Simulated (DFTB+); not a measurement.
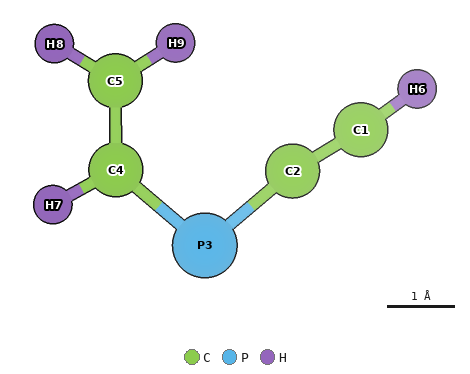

**Figure 1.** The input geometry (ball-and-stick view, seen on its broad side; atoms are numbered from 1 in the order of the input). Bond lengths as drawn: C–C 1.21 to 1.34 Å, C–H 1.05 to 1.09 Å and C–P 1.74 to 1.77 Å.

# Geometry relaxation, with input and output: C4H4P (charge −1) (part 1 of 3)

The run: geometry relaxation of C4H4P, charge −1, SMILES C#C[P-]C=C. Method and program: DFTB2, R-SCC (DFTB+ 25.1).

The run did not end well. The geometry comes from this level: GFN2-xTB.

**The program's output**
```
|  DFTB+ development version (commit: a23bfb2)

Reading input file 'dftb_in.hsd'
Parser version: 14

--------------------------------------------------------------------------------
Reading SK-files:
./slakos/cc.spl
./slakos/cp.spl
./slakos/ch.spl
./slakos/pp.spl
./slakos/ph.spl
./slakos/hh.spl
Done.

Processed input in HSD format written to 'dftb_pin.hsd'

Starting initialization...
--------------------------------------------------------------------------------
WARNING!
-> Dipole printed for a charged system : origin dependent quantity
OpenMP threads:              1
Chosen random seed:          1787812026
Current stacksize:           unlimited
Mode:                        Geometry optimisation relaxation
Self consistent charges:     Yes
SCC-tolerance:                 0.100000E-08
Max. scc iterations:                    100
Shell resolved Hubbard:      No
Spin polarisation:           No
Nr. of up electrons:            13.000000
Nr. of down electrons:          13.000000
Periodic boundaries:         No
Electronic solver:           Relatively robust
Mixer:                       Broyden mixer
Mixing parameter:                  0.200000
Nr. of chrg. vec. in memory:            100
Max. SCC-cycles:                        100
Max. nr. of geometry steps:             300
Electronic temperature:              0.950045E-03 H      0.258520E-01 eV
Initial charges:             Set automatically (system chrg:  -0.100E+01)
Included shells:             C:  s, p
                             P:  s, p, d
                             H:  s
Extra options:
                             Mulliken analysis
                             Force calculation
Force type                   original

--------------------------------------------------------------------------------

***  Geometry step: 0

 iSCC Total electronic   Diff electronic      SCC error
    1   -0.10469686E+02    0.00000000E+00    0.48522865E+00
    2   -0.10476344E+02   -0.10469686E+02    0.27715380E+00
    3   -0.10478785E+02   -0.66580881E-02    0.10887795E+00
    4   -0.10479165E+02   -0.24407986E-02    0.16050490E-01
    5   -0.10479195E+02   -0.37961406E-03    0.79834528E-02
    6   -0.10479198E+02   -0.30532890E-04    0.28645788E-02
    7   -0.10479199E+02   -0.31265366E-05    0.65253167E-03
    8   -0.10479199E+02   -0.12083561E-05    0.53840261E-03
    9   -0.10479200E+02    0.97861541E-08    0.62187242E-04
   10   -0.10479200E+02   -0.35162463E-07    0.72618766E-05
   11   -0.10479200E+02   -0.49696602E-09    0.31934078E-05
   12   -0.10479200E+02   -0.73931972E-11    0.23104532E-06
   13   -0.10479200E+02   -0.26059155E-11    0.42282684E-08
   14   -0.10479200E+02   -0.12434498E-13    0.24456881E-10

Total Energy:                      -10.1094679728 H         -275.0926 eV
Extrapolated to 0K:                -10.1094679728 H         -275.0926 eV
Total Mermin free energy:          -10.1094679728 H         -275.0926 eV
Force related energy:              -10.1094679728 H         -275.0926 eV

total energy  -1.0109468E+01 H       energy change -1.0109468E+01 H
gradient norm  5.2098139E-02 H/a0    max. gradient  1.9215425E-02 H/a0
step length    0.0000000E+00 a0      max. step      0.0000000E+00 a0

--------------------------------------------------------------------------------

***  Geometry step: 1

 iSCC Total electronic   Diff electronic      SCC error
    1   -0.10447062E+02    0.00000000E+00    0.24696114E-01
    2   -0.10447123E+02    0.32137559E-01    0.10279512E-01
    3   -0.10447132E+02   -0.60656397E-04    0.17199860E-02
    4   -0.10447132E+02   -0.96279291E-05    0.37072756E-03
    5   -0.10447132E+02   -0.25331818E-06    0.12942244E-03
    6   -0.10447132E+02   -0.53457132E-08    0.12094932E-04
    7   -0.10447132E+02   -0.94412833E-09    0.40831599E-05
    8   -0.10447132E+02   -0.10263790E-10    0.20572555E-06
    9   -0.10447132E+02   -0.95390362E-12    0.10888518E-06
   10   -0.10447132E+02   -0.53290705E-14    0.32611603E-07
   11   -0.10447132E+02   -0.17763568E-14    0.58574001E-09

Total Energy:                      -10.1104537845 H         -275.1194 eV
Extrapolated to 0K:                -10.1104537845 H         -275.1194 eV
Total Mermin free energy:          -10.1104537845 H         -275.1194 eV
Force related energy:              -10.1104537845 H         -275.1194 eV

total energy  -1.0110454E+01 H       energy change -9.8581167E-04 H
gradient norm  5.3169057E-02 H/a0    max. gradient  2.1340556E-02 H/a0
step length    5.1957496E-02 a0      max. step      1.9163552E-02 a0

--------------------------------------------------------------------------------

***  Geometry step: 2

 iSCC Total electronic   Diff electronic      SCC error
    1   -0.10442569E+02    0.00000000E+00    0.17018058E-01
    2   -0.10442581E+02    0.45632123E-02    0.89899195E-02
    3   -0.10442584E+02   -0.11440321E-04    0.16504845E-02
    4   -0.10442584E+02   -0.32299404E-05    0.29026545E-03
    5   -0.10442584E+02   -0.77759648E-07    0.68061733E-04
    6   -0.10442584E+02   -0.11543387E-07    0.33283779E-04
    7   -0.10442584E+02   -0.26174263E-09    0.89478168E-05
    8   -0.10442584E+02   -0.78436813E-10    0.91628427E-06
    9   -0.10442584E+02   -0.26822988E-11    0.11747472E-06
   10   -0.10442584E+02   -0.67501560E-13    0.62972258E-07
   11   -0.10442584E+02   -0.17763568E-14    0.31572769E-08
   12   -0.10442584E+02   -0.17763568E-14    0.12956747E-10

Total Energy:                      -10.1117047651 H         -275.1535 eV
Extrapolated to 0K:                -10.1117047651 H         -275.1535 eV
Total Mermin free energy:          -10.1117047651 H         -275.1535 eV
Force related energy:              -10.1117047651 H         -275.1535 eV

total energy  -1.0111705E+01 H       energy change -1.2509806E-03 H
gradient norm  2.3393616E-02 H/a0    max. gradient  8.8589222E-03 H/a0
step length    4.7058047E-02 a0      max. step      1.9222863E-02 a0

--------------------------------------------------------------------------------

***  Geometry step: 3

 iSCC Total electronic   Diff electronic      SCC error
    1   -0.10433954E+02    0.00000000E+00    0.20578340E-01
    2   -0.10433970E+02    0.86304498E-02    0.11246898E-01
    3   -0.10433973E+02   -0.16035874E-04    0.20882591E-02
    4   -0.10433974E+02   -0.36196073E-05    0.56016958E-03
    5   -0.10433974E+02   -0.25620539E-06    0.10124911E-03
    6   -0.10433974E+02   -0.27025816E-07    0.52103939E-04
    7   -0.10433974E+02   -0.84778762E-09    0.10889134E-04
    8   -0.10433974E+02   -0.13333867E-09    0.15598879E-05
    9   -0.10433974E+02   -0.10278001E-10    0.22218774E-06
   10   -0.10433974E+02   -0.22204460E-12    0.13430274E-06
   11   -0.10433974E+02   -0.17763568E-14    0.31239583E-08
   12   -0.10433974E+02   -0.53290705E-14    0.13512746E-10

Total Energy:                      -10.1123308758 H         -275.1705 eV
Extrapolated to 0K:                -10.1123308758 H         -275.1705 eV
Total Mermin free energy:          -10.1123308758 H         -275.1705 eV
Force related energy:              -10.1123308758 H         -275.1705 eV

total energy  -1.0112331E+01 H       energy change -6.2611067E-04 H
gradient norm  1.2666691E-02 H/a0    max. gradient  5.1471972E-03 H/a0
step length    5.6115349E-02 a0      max. step      2.1458012E-02 a0

--------------------------------------------------------------------------------

***  Geometry step: 4

 iSCC Total electronic   Diff electronic      SCC error
    1   -0.10429275E+02    0.00000000E+00    0.43014913E-02
    2   -0.10429275E+02    0.46989155E-02    0.23069739E-02
    3   -0.10429276E+02   -0.82850099E-06    0.38772889E-03
    4   -0.10429276E+02   -0.24378849E-06    0.15137617E-03
    5   -0.10429276E+02   -0.95691135E-08    0.21342890E-04
    6   -0.10429276E+02   -0.60032512E-09    0.52195256E-05
    7   -0.10429276E+02   -0.42408743E-10    0.16921607E-05
    8   -0.10429276E+02   -0.32720493E-11    0.29717354E-06
    9   -0.10429276E+02   -0.18651747E-12    0.24446105E-07
   10   -0.10429276E+02   -0.10658141E-13    0.10070964E-08
   11   -0.10429276E+02    0.00000000E+00    0.55112126E-09

Total Energy:                      -10.1125037434 H         -275.1752 eV
Extrapolated to 0K:                -10.1125037434 H         -275.1752 eV
Total Mermin free energy:          -10.1125037434 H         -275.1752 eV
Force related energy:              -10.1125037434 H         -275.1752 eV

total energy  -1.0112504E+01 H       energy change -1.7286760E-04 H
gradient norm  1.0610138E-02 H/a0    max. gradient  4.4525207E-03 H/a0
step length    2.7477626E-02 a0      max. step      1.0783242E-02 a0

--------------------------------------------------------------------------------

***  Geometry step: 5

 iSCC Total electronic   Diff electronic      SCC error
    1   -0.10426537E+02    0.00000000E+00    0.36348267E-02
    2   -0.10426538E+02    0.27391564E-02    0.18581641E-02
    3   -0.10426538E+02   -0.11823140E-05    0.44697777E-03
    4   -0.10426538E+02   -0.23949611E-06    0.56761686E-04
    5   -0.10426538E+02   -0.13456390E-07    0.65975741E-05
    6   -0.10426538E+02   -0.20640023E-09    0.35623541E-05
    7   -0.10426538E+02   -0.81410434E-11    0.46899481E-06
    8   -0.10426538E+02   -0.18918200E-11    0.14040202E-06
    9   -0.10426538E+02   -0.17763568E-13    0.79178049E-08
   10   -0.10426538E+02    0.00000000E+00    0.35983660E-09

Total Energy:                      -10.1126791884 H         -275.1800 eV
Extrapolated to 0K:                -10.1126791884 H         -275.1800 eV
Total Mermin free energy:          -10.1126791884 H         -275.1800 eV
Force related energy:              -10.1126791884 H         -275.1800 eV

total energy  -1.0112679E+01 H       energy change -1.7544503E-04 H
gradient norm  9.0198225E-03 H/a0    max. gradient  3.5177183E-03 H/a0
step length    3.1965612E-02 a0      max. step      1.5274404E-02 a0

--------------------------------------------------------------------------------

***  Geometry step: 6

 iSCC Total electronic   Diff electronic      SCC error
    1   -0.10425967E+02    0.00000000E+00    0.30382100E-02
    2   -0.10425969E+02    0.57079709E-03    0.10984244E-02
    3   -0.10425969E+02   -0.18160990E-05    0.34482282E-03
    4   -0.10425969E+02   -0.31192399E-06    0.93122324E-04
    5   -0.10425969E+02   -0.10682063E-07    0.24014311E-04
    6   -0.10425969E+02   -0.48540194E-09    0.62731072E-05
    7   -0.10425969E+02   -0.27853275E-10    0.26854137E-05
    8   -0.10425969E+02   -0.11759482E-11    0.29271559E-06
    9   -0.10425969E+02   -0.16697754E-12    0.27551805E-07
   10   -0.10425969E+02   -0.53290705E-14    0.12701022E-08
   11   -0.10425969E+02   -0.17763568E-14    0.47365545E-09

Total Energy:                      -10.1128610364 H         -275.1850 eV
Extrapolated to 0K:                -10.1128610364 H         -275.1850 eV
Total Mermin free energy:          -10.1128610364 H         -275.1850 eV
Force related energy:              -10.1128610364 H         -275.1850 eV

total energy  -1.0112861E+01 H       energy change -1.8184793E-04 H
gradient norm  8.6866013E-03 H/a0    max. gradient  3.9005347E-03 H/a0
step length    4.3378270E-02 a0      max. step      2.1720444E-02 a0

--------------------------------------------------------------------------------

***  Geometry step: 7

 iSCC Total electronic   Diff electronic      SCC error
    1   -0.10427283E+02    0.00000000E+00    0.34119830E-02
    2   -0.10427284E+02   -0.13138228E-02    0.15269957E-02
    3   -0.10427284E+02   -0.80609230E-06    0.28897627E-03
    4   -0.10427284E+02   -0.14947332E-06    0.72139954E-04
    5   -0.10427284E+02   -0.39336552E-08    0.90974888E-05
    6   -0.10427284E+02   -0.28595792E-09    0.24543430E-05
    7   -0.10427284E+02   -0.10434320E-10    0.16052055E-05
    8   -0.10427284E+02   -0.71409545E-12    0.18116935E-06
    9   -0.10427284E+02   -0.14743762E-12    0.12928439E-07
   10   -0.10427284E+02   -0.71054274E-14    0.17782238E-08
   11   -0.10427284E+02    0.17763568E-14    0.93447916E-10

Total Energy:                      -10.1129713102 H         -275.1880 eV
Extrapolated to 0K:                -10.1129713102 H         -275.1880 eV
Total Mermin free energy:          -10.1129713102 H         -275.1880 eV
Force related energy:              -10.1129713102 H         -275.1880 eV

total energy  -1.0112971E+01 H       energy change -1.1027388E-04 H
gradient norm  6.8166829E-03 H/a0    max. gradient  2.9748890E-03 H/a0
step length    3.6027915E-02 a0      max. step      1.7634046E-02 a0

--------------------------------------------------------------------------------

***  Geometry step: 8

 iSCC Total electronic   Diff electronic      SCC error
    1   -0.10428822E+02    0.00000000E+00    0.19914707E-02
    2   -0.10428823E+02   -0.15383795E-02    0.11486898E-02
    3   -0.10428823E+02   -0.12874227E-06    0.16008008E-03
    4   -0.10428823E+02   -0.62258035E-07    0.22316415E-04
    5   -0.10428823E+02   -0.19162787E-08    0.80515150E-05
    6   -0.10428823E+02   -0.49512394E-10    0.10158738E-05
    7   -0.10428823E+02   -0.59081628E-11    0.42048101E-06
    8   -0.10428823E+02   -0.35527137E-13    0.20497309E-07
    9   -0.10428823E+02   -0.14210855E-13    0.47904188E-08
   10   -0.10428823E+02    0.00000000E+00    0.75192297E-10

Total Energy:                      -10.1130213859 H         -275.1893 eV
Extrapolated to 0K:                -10.1130213859 H         -275.1893 eV
Total Mermin free energy:          -10.1130213859 H         -275.1893 eV
Force related energy:              -10.1130213859 H         -275.1893 eV

total energy  -1.0113021E+01 H       energy change -5.0075637E-05 H
gradient norm  3.6054696E-03 H/a0    max. gradient  1.3636379E-03 H/a0
step length    1.9934998E-02 a0      max. step      8.7516015E-03 a0

--------------------------------------------------------------------------------

***  Geometry step: 9

 iSCC Total electronic   Diff electronic      SCC error
    1   -0.10429507E+02    0.00000000E+00    0.14355108E-02
    2   -0.10429507E+02   -0.68454354E-03    0.77577030E-03
    3   -0.10429507E+02   -0.10466448E-06    0.20637454E-03
    4   -0.10429507E+02   -0.29892162E-07    0.21399050E-04
    5   -0.10429507E+02   -0.22028228E-08    0.70125586E-05
    6   -0.10429507E+02   -0.34205527E-10    0.74315803E-06
    7   -0.10429507E+02   -0.16662227E-11    0.47310682E-06
    8   -0.10429507E+02   -0.33750780E-13    0.84076476E-07
    9   -0.10429507E+02   -0.14210855E-13    0.94966996E-08
   10   -0.10429507E+02   -0.17763568E-14    0.17016488E-09

Total Energy:                      -10.1130363981 H         -275.1897 eV
Extrapolated to 0K:                -10.1130363981 H         -275.1897 eV
Total Mermin free energy:          -10.1130363981 H         -275.1897 eV
Force related energy:              -10.1130363981 H         -275.1897 eV

total energy  -1.0113036E+01 H       energy change -1.5012192E-05 H
gradient norm  2.3141481E-03 H/a0    max. gradient  1.0770895E-03 H/a0
step length    7.5720420E-03 a0      max. step      4.0431210E-03 a0

--------------------------------------------------------------------------------

[... 281 further geometry steps ...]

***  Geometry step: 291

 iSCC Total electronic   Diff electronic      SCC error
    1   -0.10428446E+02    0.00000000E+00    0.19220261E-03
    2   -0.10428446E+02   -0.12619726E-03    0.91741798E-04
    3   -0.10428446E+02   -0.16924897E-08    0.11858497E-04
    4   -0.10428446E+02   -0.39968917E-09    0.42220317E-05
    5   -0.10428446E+02   -0.86419760E-11    0.12499788E-05
    6   -0.10428446E+02   -0.11777246E-11    0.71290653E-07
    7   -0.10428446E+02   -0.71054274E-13    0.10940507E-07
    8   -0.10428446E+02   -0.17763568E-14    0.61019805E-08
    9   -0.10428446E+02    0.00000000E+00    0.32309833E-09

Total Energy:                      -10.1133292838 H         -275.1977 eV
Extrapolated to 0K:                -10.1133292838 H         -275.1977 eV
Total Mermin free energy:          -10.1133292838 H         -275.1977 eV
Force related energy:              -10.1133292838 H         -275.1977 eV

total energy  -1.0113329E+01 H       energy change  4.4186059E-09 H
gradient norm  2.9520805E-04 H/a0    max. gradient  1.8983724E-04 H/a0
step length    2.3112793E-04 a0      max. step      1.4422221E-04 a0

--------------------------------------------------------------------------------

***  Geometry step: 292

 iSCC Total electronic   Diff electronic      SCC error
    1   -0.10428370E+02    0.00000000E+00    0.11551476E-03
    2   -0.10428370E+02    0.75768624E-04    0.54955861E-04
    3   -0.10428370E+02   -0.61948136E-09    0.71302561E-05
    4   -0.10428370E+02   -0.14551915E-09    0.25163456E-05
    5   -0.10428370E+02   -0.32649439E-11    0.75853399E-06
    6   -0.10428370E+02   -0.41389114E-12    0.44625768E-07
    7   -0.10428370E+02   -0.28421709E-13    0.59351974E-08
    8   -0.10428370E+02    0.17763568E-14    0.35619799E-08
    9   -0.10428370E+02    0.00000000E+00    0.18632373E-09

Total Energy:                      -10.1133293022 H         -275.1977 eV
Extrapolated to 0K:                -10.1133293022 H         -275.1977 eV
Total Mermin free energy:          -10.1133293022 H         -275.1977 eV
Force related energy:              -10.1133293022 H         -275.1977 eV

total energy  -1.0113329E+01 H       energy change -1.8428279E-08 H
gradient norm  5.7334326E-05 H/a0    max. gradient  3.9254323E-05 H/a0
step length    1.3678910E-04 a0      max. step      7.5649901E-05 a0

--------------------------------------------------------------------------------

***  Geometry step: 293

 iSCC Total electronic   Diff electronic      SCC error
    1   -0.10428380E+02    0.00000000E+00    0.14700471E-04
    2   -0.10428380E+02   -0.10019528E-04    0.71172663E-05
    3   -0.10428380E+02   -0.96544994E-11    0.10128916E-05
    4   -0.10428380E+02   -0.23518965E-11    0.36145311E-06
    5   -0.10428380E+02   -0.55067062E-13    0.10867322E-06
    6   -0.10428380E+02   -0.88817842E-14    0.66628036E-08
    7   -0.10428380E+02   -0.35527137E-14    0.74348716E-09

Total Energy:                      -10.1133293051 H         -275.1977 eV
Extrapolated to 0K:                -10.1133293051 H         -275.1977 eV
Total Mermin free energy:          -10.1133293051 H         -275.1977 eV
Force related energy:              -10.1133293051 H         -275.1977 eV
```

Cost: the DFTB+ run behind this (9 atoms in its input) lasted 4.5 s of wall time on one thread of Intel Xeon Platinum 8488C (Sapphire Rapids). Command: `dftb+ > output.log`. The host was shared, so the time is rough.
